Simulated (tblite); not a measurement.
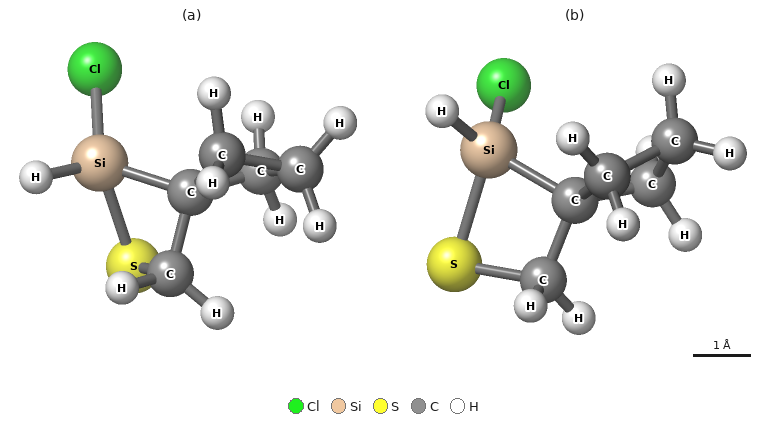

The structure of C$_{5}$H$_{9}$ClSSi before (left) and after (right) a relaxation, at one scale.

A ball-and-stick model, seen at a tilt.

Theory: GFN2-xTB geometry optimisation, gas phase in tblite. 

Q: Summarise the run.

A: The energy falls by 1.335 eV in 142 geometry steps. The largest move after the best rigid fit is that of an H atom, 1.38 Å. By element the largest moves are H 1.38 Å, S 1.24 Å, Cl 0.71 Å, C 0.52 Å, Si 0.26 Å. Among the contacts that change: C–S 2.306 → 2.640 Å, C–Si 1.824 → 1.909 Å, C–C 1.482 → 1.540 Å, Cl–Si 2.060 → 2.008 Å. Bond angles that change, for instance: S–C–C 88.2° → 102.6°, S–Si–C 70.5° → 80.8°, C–C–H 107.7° → 116.7°. Among other motions, torsion angles change about C–C by about 45°, C–C by about 45°, C–C by about 45°.

Run time: the GFN2-xTB geometry optimisation behind this (17 atoms in its input) needed 2.5 s on one thread of Arm Neoverse N1, with a peak memory of 0.18 GiB. The host was shared, so the time is rough.
